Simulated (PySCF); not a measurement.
**C2H8O4Si2: density, localisation and related maps**

| atom | x (Å) | y (Å) | z (Å) |
| --- | --- | --- | --- |
| C | 3.6920 | 0.5497 | 0.3082 |
| O | 2.3041 | 0.7202 | 0.5653 |
| C | 1.4863 | -0.0565 | -0.1412 |
| O | 1.8442 | -0.8649 | -0.9520 |
| O | 0.2380 | 0.1860 | 0.1738 |
| Si | -0.9817 | -0.6535 | -0.5703 |
| O | -2.2672 | -0.0144 | 0.1388 |
| Si | -3.8444 | 0.2073 | 0.4611 |
| H | 4.2033 | 1.2514 | 0.9619 |
| H | 3.9977 | -0.4749 | 0.5274 |
| H | 3.9141 | 0.7665 | -0.7381 |
| H | -0.8758 | -2.0635 | -0.2319 |
| H | -0.9909 | -0.3360 | -1.9891 |
| H | -3.8669 | 1.2487 | 1.4823 |
| H | -4.4871 | 0.6131 | -0.7872 |
| H | -4.3733 | -1.0704 | 0.9340 |

Geometry: GFN2-xTB.

All numbers below come from PBE0/pcSseg-1, SCF density, gas phase, non-relativistic in PySCF 2.14.0.

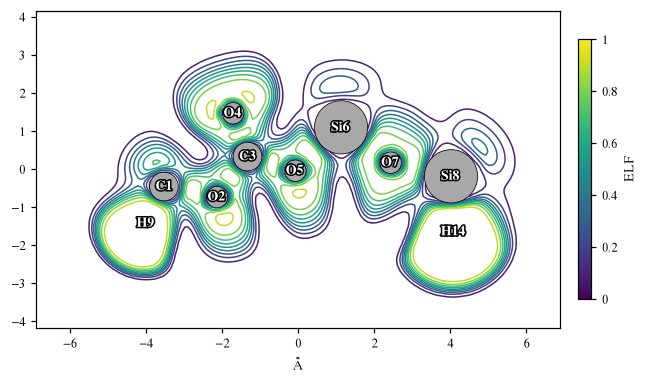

Figure 1. Electron localisation function on the plane of atoms O5, Si6 and O7. Grey discs cover the atomic cores.

> What does the map show?

The plane passes through C, O, Si and H nuclei.
C–O (1.20 Å): the ELF peaks at about 0.85 between the atoms: a short, multiple covalent bond.
Si–O (1.60 Å): the ELF peaks at about 0.85 between the atoms; a polar covalent bond.
C–H (1.09 Å): the ELF climbs to about 1 towards the hydrogen, as it does in any bond to H; an ordinary covalent bond to hydrogen.
C–O (1.31 Å): the ELF peaks at about 0.90 between the atoms; a shared but strongly polarised pair.
Si–O (1.66 Å): the ELF peaks at about 0.90 between the atoms; a shared but strongly polarised pair.
The ELF also peaks beside O2, O5, O7 and O4, away from the bonds: lone-pair regions.

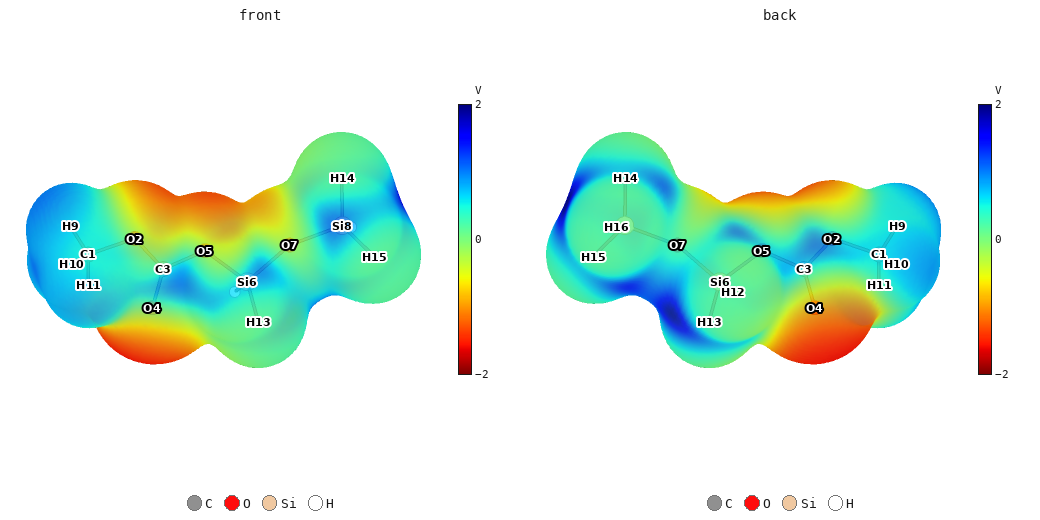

Figure 2. The electrostatic potential painted on the density surface at 0.002 e/bohr³, seen from the front and from behind; red is negative and blue positive.

> Describe the electrostatic potential map.

The most negative region (about −1.6 V) lies over O4, the most positive (about +1.8 V) over Si6 and Si8. O4 is a likely acceptor of a hydrogen bond.

> How polar is the molecule by this calculation?

Its dipole moment is 0.56 D.

Time and hardware: the PBE0/pcSseg-1 NMR shielding run behind this (16 atoms in its input) took 67 s of wall time on one thread of Arm Neoverse N1, with a peak memory of 0.98 GiB. The host was shared, so the time is rough.
